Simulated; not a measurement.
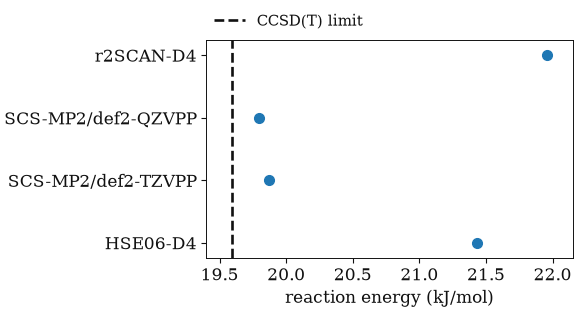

Electronic reaction energy of Si₂NH₆Cl ([SiH3]N[SiH2]Cl) + BSiNH₆ (BN[SiH3]) → BSi₂NH₇Cl (BN([SiH3])[SiH2]Cl) + SiNH₅ (N[SiH3]) (SMILES in brackets) at several levels (functionals in def2-TZVPP unless a basis is named), isolated molecules at PBE0-D4 triple-zeta geometries, minima by their frequencies, no zero-point or thermal terms. The line is frozen-core CCSD(T) at the basis limit (MP2 extrapolated from triple and quadruple zeta, plus CCSD(T) less MP2 in a smaller set). The distance of SCS-MP2/def2-QZVPP and SCS-MP2/def2-TZVPP to the limit includes basis error.

What range do the values span, the line included?

From 19.6 kJ/mol (CCSD(T) limit) to 22.0 kJ/mol (r2SCAN-D4).

Give the values.

| level | kJ/mol | less CCSD(T) limit |
| --- | --- | --- |
| r2SCAN-D4 | 22.0 | 2.4 |
| SCS-MP2/def2-QZVPP | 19.8 | 0.2 |
| SCS-MP2/def2-TZVPP | 19.9 | 0.3 |
| HSE06-D4 | 21.4 | 1.8 |
| CCSD(T) limit | 19.6 | 0.0 |

Note: one conformer of each flexible molecule.
